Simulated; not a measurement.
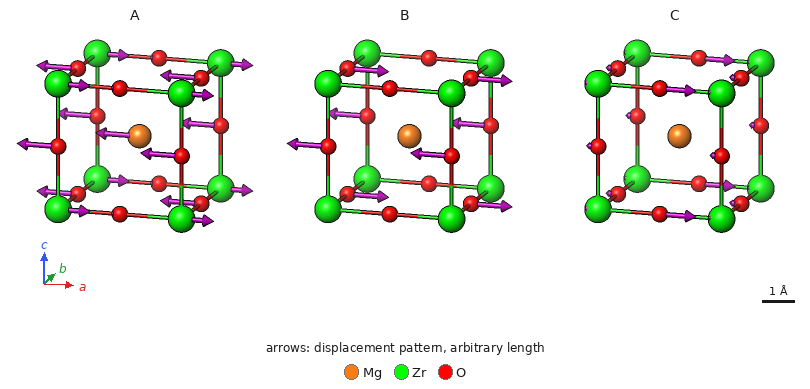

Modes of crystalline MgZrO3 (a generated structure), space group Pm-3m (No. 221), at the zone centre (one member of each degenerate set). Displacements are drawn as purple arrows; their common scale and sign are arbitrary. A ball-and-stick model of the cell of the calculation, seen slightly off an axis. Only the shorter bonds are drawn.

All numbers below come from DFT PBE, scalar-relativistic, plane waves, PAW.

Frequencies are those without the non-analytic (LO–TO) term.

> Give the symmetry species and the selection rules of each.

A is T₁u, infrared-active by symmetry (186 cm⁻¹). B is T₂u, silent by symmetry (neither infrared- nor Raman-active) (207i cm⁻¹). C is T₁u, infrared-active by symmetry (616 cm⁻¹). The crystal has a centre of inversion, so no mode is both.

Run time: the PBE phonon run behind this needed 4.4 min on one thread (processor not recorded). The program was a development build.
